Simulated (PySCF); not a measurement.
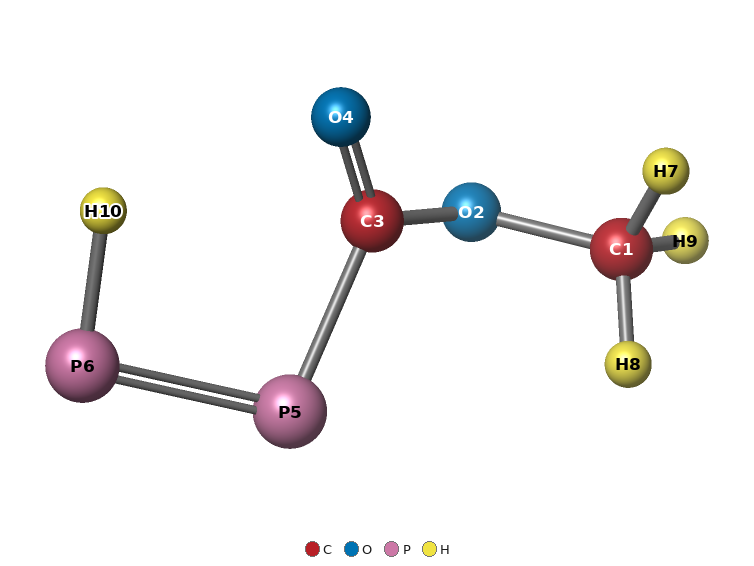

Geometry: a distorted geometry made from a computed GFN2-xTB structure, not a minimum. Electric field gradients from the ground-state density, B3LYP/pcJ-1 (PySCF 2.14.0), non-relativistic apart from any core potentials.

Give the largest field-gradient component, the quadrupole coupling constant and the asymmetry for 17O at O2 (Q = −25.6 mb), 17O at O4 (Q = −25.6 mb), 2H at H7 (Q = 2.86 mb), 2H at H8 (Q = 2.86 mb).

```json
{"atom": "O2", "V_zz (a.u.)": "−2.035", "e²qQ/h (MHz)": "12.24", "η": "0.86"}
{"atom": "O4", "V_zz (a.u.)": "−1.657", "e²qQ/h (MHz)": "9.97", "η": "0.50"}
{"atom": "H7", "V_zz (a.u.)": "0.281", "e²qQ/h (MHz)": "0.189", "η": "0.09"}
{"atom": "H8", "V_zz (a.u.)": "0.277", "e²qQ/h (MHz)": "0.186", "η": "0.11"}
```

Time and hardware: the B3LYP/pcJ-1 indirect spin-spin coupling run behind this (10 atoms in its input) took 44 s on one thread (processor not recorded).
